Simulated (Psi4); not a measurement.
Run report: C2H6AlB, interaction calculation (part 1 of 3)

C2H6AlB, SMILES B.[H][Al]([H])[C]#C, computed with SCS-MP2/def2-TZVP, RHF (Psi4 1.11).

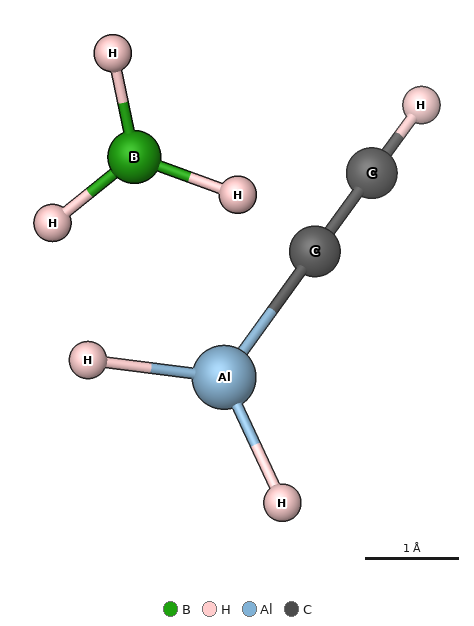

The structure (ball-and-stick view, seen at a tilt). Sticks mark near contacts.

## The input (input.inp)
```
memory 1.6 GB

molecule {
  0 1
  B      0.000030    -0.000030    -0.000050
  H      0.968320     0.396780     0.573850
  H     -0.290070    -1.156720     0.048050
  H     -0.678280     0.759980    -0.621850
  --
  0 1
  Al    -1.754040    -1.389490    -2.091620
  H     -3.099790    -2.151850    -1.990480
  H     -1.837210     0.127780    -1.782930
  C     -0.089260    -2.271310    -2.569640
  C      0.948030    -2.824320    -2.872110
  H      1.849600    -3.307470    -3.134530
  symmetry c1
  no_reorient
  no_com
}

set basis def2-TZVP
set freeze_core true

energy_value, wavefunction = energy("scs-mp2", bsse_type='cp', return_wfn=True)
```

Command:
```bash
psi4 input.inp input.out -n 1
```

## Log
```
Psi4 1.11 release

  //>>>>>>>>>>>>>>>>>>>>>>>>>>>>>>>>>>>//
  //   ManyBody Setup: N-Body Levels 2 //
  //<<<<<<<<<<<<<<<<<<<<<<<<<<<<<<<<<<<//

    Model chemistry "(auto)" (§A):          3
        Number of 1-body computations:      2 (nocp: 0, cp: 2, vmfc_compute: 0)
        Number of 2-body computations:      1 (nocp: 0, cp: 1, vmfc_compute: 0)

    -----------------------------------------------------------------------
                               Psi4 1.11 release

    h
    h
    h

    -----------------------------------------------------------------------

    Memory:     1.5 GiB
    Threads:    1
                ecpint, einsums, f̶o̶r̶t̶e̶, gauxc, gcp, g̶d̶m̶a̶, geometric, g̶p̶u̶_̶d̶f̶c̶c̶,
                i̶n̶t̶e̶g̶r̶a̶t̶o̶r̶x̶x̶, i̶p̶i̶, libefp, m̶d̶i̶, m̶p̶2̶d̶, m̶r̶c̶c̶, ooo,
                o̶p̶e̶n̶f̶e̶r̶m̶i̶o̶n̶p̶s̶i̶4̶, pcmsolver, p̶s̶i̶4̶f̶o̶c̶k̶c̶i̶, p̶s̶i̶x̶a̶s̶,
                p̶y̶e̶i̶n̶s̶u̶m̶s̶, r̶e̶s̶p̶, s̶i̶m̶i̶n̶t̶, s̶n̶s̶m̶p̶2̶,
                v̶2̶r̶d̶m̶_̶c̶a̶s̶s̶c̶f̶

   => Loading Basis Set <=

    Name: DEF2-TZVP
    Role: ORBITAL
    Keyword: BASIS

         ---------------------------------------------------------
                                   SCF
                              RHF Reference
                        1 Threads,   1525 MiB Core
         ---------------------------------------------------------

  ==> Geometry <==

    Molecular point group: c1
    Full point group: C1

    Geometry (in Bohr), charge = 0, multiplicity = 1:

       Center              X                  Y                   Z               Mass
    ------------   -----------------  -----------------  -----------------  -----------------
      Gh(B)           0.000056691784    -0.000056691784    -0.000094486306    11.009305360000
      Gh(H)           1.829859601803     0.749805532059     1.084419337094     1.007825032230
      Gh(H)          -0.548152857212    -2.185884003840     0.090801340328     1.007825032230
      Gh(H)          -1.281763436375     1.436154060825    -1.175126191116     1.007825032230
         AL          -3.314655213098    -2.625755554062    -3.952588958530    26.981538530000
         H           -5.857754146433    -4.066407163066    -3.761462058201     1.007825032230
         H           -3.471823734952     0.241469204311    -3.369249400863     1.007825032230
         C           -0.168676953958    -4.292153846014    -4.855915841021    12.000000000000
         C            1.791517058718    -5.337191290653    -5.427501302189    12.000000000000
         H            3.495237441647    -6.250212468168    -5.923403232031     1.007825032230

  Running in c1 symmetry.

  Rotational constants: A =      0.16133  B =      0.03053  C =      0.02592 [cm^-1]
  Rotational constants: A =   4836.56583  B =    915.20053  C =    777.08020 [MHz]
  Nuclear repulsion =   68.903998121772048

  Charge       = 0
  Multiplicity = 1
  Electrons    = 28
  Nalpha       = 14
  Nbeta        = 14

  ==> Algorithm <==

  SCF Algorithm Type is PK.
  DIIS enabled.
  MOM disabled.
  Fractional occupation disabled.
  Guess Type is SAD.
  Energy threshold   = 1.00e-08
  Density threshold  = 1.00e-08
  Integral threshold = 1.00e-12

  ==> Primary Basis <==

  Basis Set: DEF2-TZVP
    Blend: DEF2-TZVP
    Number of shells: 70
    Number of basis functions: 166
    Number of Cartesian functions: 186
    Spherical Harmonics?: true
    Max angular momentum: 3

  ==> Integral Setup <==

  Using integral reordering PK algorithm.
  Sizing the integral batches needed.
  Building batch lookup table.
   Calculation information:
      Number of atoms:                  10
      Number of AO shells:              70
      Number of primitives:            123
      Number of atomic orbitals:       186
      Number of basis functions:       166

      Integral cutoff                 1.00e-12
      Number of threads:                 1

	Batch   1 pq = [       0,   13861] index = [             0,96070591] size =     96070591
  Task number: 3
  Buffer size: 33750000
  Buffer per thread: 2
  We computed 2730552 shell quartets total.
  Whereas there are 3088855 unique shell quartets.

  ==> DiskJK: Disk-Based J/K Matrices <==

    J tasked:                  Yes
    K tasked:                  Yes
    wK tasked:                  No
    Memory [MiB]:             1144
    Schwarz Cutoff:          1E-12

  Minimum eigenvalue in the overlap matrix is 2.4333309874E-05.
  Reciprocal condition number of the overlap matrix is 3.4860080455E-06.
    Using symmetric orthogonalization.

  ==> Pre-Iterations <==

  SCF Guess: Superposition of Atomic Densities via on-the-fly atomic UHF (no occupation information).

   -------------------------
    Irrep   Nso     Nmo
   -------------------------
     A        166     166
   -------------------------
    Total     166     166
   -------------------------

  ==> Iterations <==

                        Total Energy        Delta E     RMS |[F,P]|

   @RHF iter SAD:  -318.11672748924684   -3.18117e+02   0.00000e+00
   @RHF iter   1:  -319.30715440766102   -1.19043e+00   2.10826e-03 ADIIS/DIIS
   @RHF iter   2:  -319.35857454346836   -5.14201e-02   9.13081e-04 ADIIS/DIIS
   @RHF iter   3:  -319.37047160373146   -1.18971e-02   1.98557e-04 ADIIS/DIIS
   @RHF iter   4:  -319.37109497321319   -6.23369e-04   8.08707e-05 DIIS
   @RHF iter   5:  -319.37122397062529   -1.28997e-04   1.20716e-05 DIIS
   @RHF iter   6:  -319.37122873244112   -4.76182e-06   3.76531e-06 DIIS
   @RHF iter   7:  -319.37122954366271   -8.11222e-07   1.58011e-06 DIIS
   @RHF iter   8:  -319.37122980675224   -2.63090e-07   7.08307e-07 DIIS
   @RHF iter   9:  -319.37122987449345   -6.77412e-08   1.54722e-07 DIIS
   @RHF iter  10:  -319.37122987674138   -2.24793e-09   2.42601e-08 DIIS
   @RHF iter  11:  -319.37122987677122   -2.98428e-11   3.10674e-09 DIIS
  Energy and wave function converged.

  ==> Post-Iterations <==

    Orbital Energies [Eh]
    ---------------------

    Doubly Occupied:

       1A    -58.482078     2A    -11.239967     3A    -11.214737
       4A     -4.898298     5A     -3.213864     6A     -3.211398
       7A     -3.211225     8A     -1.016323     9A     -0.740961
      10A     -0.611665    11A     -0.497067    12A     -0.442028
      13A     -0.402874    14A     -0.395922

    Virtual:

      15A      0.031542    16A      0.083618    17A      0.118763
      18A      0.125903    19A      0.135673    20A      0.152656
      21A      0.161184    22A      0.167887    23A      0.179401
      24A      0.184903    25A      0.210197    26A      0.226101
      27A      0.259967    28A      0.286339    29A      0.291423
      30A      0.322772    31A      0.336663    32A      0.340106
      33A      0.358045    34A      0.372512    35A      0.384054
      36A      0.407346    37A      0.422725    38A      0.438022
      39A      0.460984    40A      0.470078    41A      0.488218
      42A      0.496562    43A      0.523420    44A      0.536583
      45A      0.553120    46A      0.608124    47A      0.633864
      48A      0.653229    49A      0.657735    50A      0.681759
      51A      0.705768    52A      0.752207    53A      0.764767
      54A      0.792176    55A      0.802898    56A      0.823146
      57A      0.855578    58A      0.865808    59A      0.879553
      60A      0.905538    61A      0.911239    62A      0.947545
      63A      0.964406    64A      0.967166    65A      0.971285
      66A      1.009539    67A      1.037502    68A      1.065277
      69A      1.088686    70A      1.101945    71A      1.128444
      72A      1.135504    73A      1.170418    74A      1.192891
      75A      1.226416    76A      1.241225    77A      1.258962
      78A      1.273995    79A      1.314672    80A      1.347506
      81A      1.492876    82A      1.576456    83A      1.656320
      84A      1.670071    85A      1.781461    86A      1.813441
      87A      1.906797    88A      1.930725    89A      1.949517
      90A      1.979853    91A      2.039963    92A      2.053183
      93A      2.094446    94A      2.109296    95A      2.113148
      96A      2.159823    97A      2.186013    98A      2.193391
      99A      2.216399   100A      2.269110   101A      2.307002
     102A      2.386674   103A      2.435382   104A      2.462128
     105A      2.482191   106A      2.502222   107A      2.516485
     108A      2.537137   109A      2.546868   110A      2.574264
     111A      2.610048   112A      2.632377   113A      2.647279
     114A      2.690782   115A      2.729244   116A      2.800351
     117A      2.828452   118A      2.831338   119A      2.835480
     120A      2.871463   121A      2.889336   122A      2.917041
     123A      2.955383   124A      2.970791   125A      3.006171
     126A      3.032634   127A      3.099496   128A      3.121198
     129A      3.139248   130A      3.146259   131A      3.200637
     132A      3.211433   133A      3.228518   134A      3.243378
     135A      3.266853   136A      3.335380   137A      3.343938
     138A      3.441199   139A      3.459249   140A      3.483821
     141A      3.499062   142A      3.523570   143A      3.640931
     144A      3.796567   145A      3.946096   146A      3.958573
     147A      4.077592   148A      4.096045   149A      4.490063
     150A      4.512691   151A      4.572482   152A      4.754192
     153A      4.773068   154A      4.982033   155A      4.990896
     156A      5.015888   157A      5.123102   158A      5.698667
     159A      7.056650   160A      8.331968   161A      9.927414
     162A     10.070705   163A     10.286707   164A     23.229196
     165A     23.841813   166A     43.072964

    Final Occupation by Irrep:
              A
    DOCC [    14 ]
    NA   [    14 ]
    NB   [    14 ]

  @RHF Final Energy:  -319.37122987677122

   => Energetics <=

    Nuclear Repulsion Energy =             68.9039981217720481
    One-Electron Energy =                -577.3936471581512251
    Two-Electron Energy =                 189.1184191596080097
    Total Energy =                       -319.3712298767711673

Computation Completed

Properties will be evaluated at   0.000000,   0.000000,   0.000000 [a0]

Properties computed using the SCF density matrix

 Multipole Moments:

 ------------------------------------------------------------------------------------
     Multipole            Electronic (a.u.)      Nuclear  (a.u.)        Total (a.u.)
 ------------------------------------------------------------------------------------

 L = 1.  Multiply by 2.5417464519 to convert [e a0] to [Debye]
 Dipole X            :         39.4187708          -39.1878176            0.2309533
 Dipole Y            :        101.8629133         -101.9860434           -0.1231301
 Dipole Z            :        126.0686780         -126.1382740           -0.0695960
 Magnitude           :                                                    0.2708210

 ------------------------------------------------------------------------------------

	total time  =         36 seconds =       0.60 minutes
 MINTS: Wrapper to libmints.

   Calculation information:
      Number of threads:                 1
      Number of atoms:                  10
      Number of AO shells:              70
      Number of SO shells:              70
      Number of primitives:            123
      Number of atomic orbitals:       186
      Number of basis functions:       166

      Number of irreps:                  1
      Integral cutoff                 1.00e-12
      Number of functions per irrep: [ 166 ]

 OEINTS: Overlap, kinetic, potential, dipole, and quadrupole integrals
         stored in file 35.

      Computing two-electron integrals...done
      Computed 81733444 non-zero two-electron integrals.
        Stored in file 33.

  Module OCC Options:
  ----------------------------------------------------------------------------
  ACTIVE                        => (empty)
  BASIS_RELATIVISTIC            => (empty)
  BENCH                         => (empty)
  CACHELEVEL                    => (empty)
  CCL_ENERGY                    => (empty)
  CC_MAXITER                    => (empty)
  CC_TYPE                       => (empty)
  CEPA_OS_SCALE                 => (empty)
  CEPA_SOS_SCALE                => (empty)
  CEPA_SS_SCALE                 => (empty)
  CEPA_TYPE                     => (empty)
  CI_TYPE                       => (empty)
  CUBEPROP_BASIS_FUNCTIONS      => (empty)
  CUBEPROP_FILEPATH             => (empty)
  CUBEPROP_ISOCONTOUR_THRESHOLD => (empty)
  CUBEPROP_ORBITALS             => (empty)
  CUBEPROP_TASKS                => (empty)
  CUBIC_BASIS_TOLERANCE         => (empty)
  CUBIC_BLOCK_MAX_POINTS        => (empty)
  CUBIC_GRID_OVERAGE            => (empty)
  CUBIC_GRID_SPACING            => (empty)
  CUTOFF                        => (empty)
  DDX                           => (empty)
  DEBUG                         => (empty)
  DERTYPE                       => (empty)
  DF_BASIS_CC                   => (empty)
  DIE_IF_NOT_CONVERGED          => (empty)
  DIIS_MAX_VECS                 => (empty)
  DIIS_MIN_VECS                 => (empty)
  DKH_ORDER                     => (empty)
  DOCC                          => (empty)
  DO_DIIS                       => (empty)
  DO_LEVEL_SHIFT                => (empty)
  DO_SCS                        => (empty)
  DO_SOS                        => (empty)
  E3_SCALE                      => (empty)
  EA_POLES                      => (empty)
  EKT_EA                        => (empty)
  EKT_IP                        => (empty)
  EP_EA_POLES                   => (empty)
  EP_IP_POLES                   => (empty)
  EP_MAXITER                    => (empty)
  EXTERNAL_POTENTIAL_SYMMETRY   => (empty)
  E_CONVERGENCE                 => 1e-06           !
  FREEZE_CORE                   => TRUE            !
  FREEZE_CORE_POLICY            => (empty)
  FROZEN_DOCC                   => (empty)
  FROZEN_UOCC                   => (empty)
  INTEGRAL_PACKAGE              => (empty)
  IP_POLES                      => (empty)
  LEVEL_SHIFT                   => (empty)
  LITERAL_CFOUR                 => (empty)
  LS_THC_BASIS_TOLERANCE        => (empty)
  LS_THC_DF                     => (empty)
  LS_THC_PRUNING_SCHEME         => (empty)
  LS_THC_RADIAL_POINTS          => (empty)
  LS_THC_SPHERICAL_POINTS       => (empty)
  LS_THC_S_EPSILON              => (empty)
  LS_THC_WEIGHTS_TOLERANCE      => (empty)
  MAT_NUM_COLUMN_PRINT          => (empty)
  MAX_MOGRAD_CONVERGENCE        => (empty)
  MAX_RADIAL_MOMENT             => (empty)
  MBIS_D_CONVERGENCE            => (empty)
  MBIS_MAXITER                  => (empty)
  MBIS_PRUNING_SCHEME           => (empty)
  MBIS_RADIAL_POINTS            => (empty)
  MBIS_SPHERICAL_POINTS         => (empty)
  MOGRAD_DAMPING                => (empty)
  MOLDEN_WITH_VIRTUAL           => (empty)
  MO_MAXITER                    => (empty)
  MO_READ                       => (empty)
  MO_STEP_MAX                   => (empty)
  MO_WRITE                      => (empty)
  MP2_OS_SCALE                  => (empty)
  MP2_SOS_SCALE                 => (empty)
  MP2_SOS_SCALE2                => (empty)
  MP2_SS_SCALE                  => (empty)
  MP2_TYPE                      => (empty)
  MP_TYPE                       => (empty)
  NAT_ORBS                      => (empty)
  NUM_FROZEN_DOCC               => (empty)
  NUM_FROZEN_UOCC               => (empty)
  NUM_GPUS                      => (empty)
  OCC_ORBS_PRINT                => (empty)
  OEPROP                        => (empty)
  OPT_METHOD                    => (empty)
  ORBITAL_OPTIMIZER_PACKAGE     => (empty)
```

Time and hardware: the Psi4 run behind this (10 atoms in its input) took 3.3 min of wall time on one thread of AMD EPYC 7R43 (Zen 3). The host was shared with other jobs, which can slow a run.
